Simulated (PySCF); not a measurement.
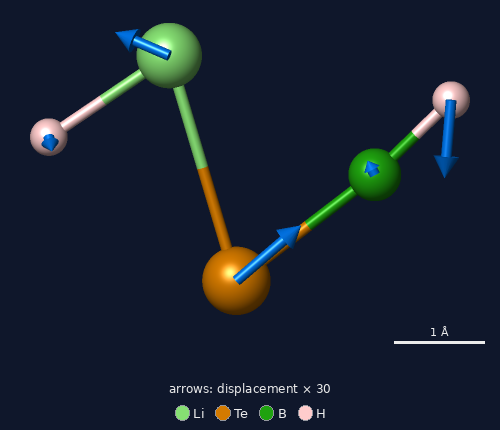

A relaxation of LiBH₂Te. The starting structure is drawn; blue arrows show the displacements, magnified 30 times. The two geometries are superimposed by the best rigid fit.

Style: ball-and-stick. Shown face on.

It is one of the separated reactants of a reaction.

Level of theory: RKS PBE0-D4/def2-TZVP, density fitting in PySCF 2.14.0. 

Q: Describe the change and its energy.

A: After 5 geometry steps the energy has fallen by 0.46 kcal/mol. The atom that moves furthest after the best rigid fit is the Te atom (0.032 Å). By element the largest moves are Te 0.032 Å, H 0.029 Å, Li 0.023 Å, B 0.006 Å. Among the contacts that change: B–Te 1.968 → 1.937 Å, B–H 1.206 → 1.182 Å, H–Li 1.642 → 1.631 Å. The run took 34 s on 2 threads of INTEL XEON PLATINUM 8581C @ 2.10GHz, with other jobs on the host.

Hardware used: 2 threads of Intel Xeon Platinum 8581C. The machine was shared with other jobs.
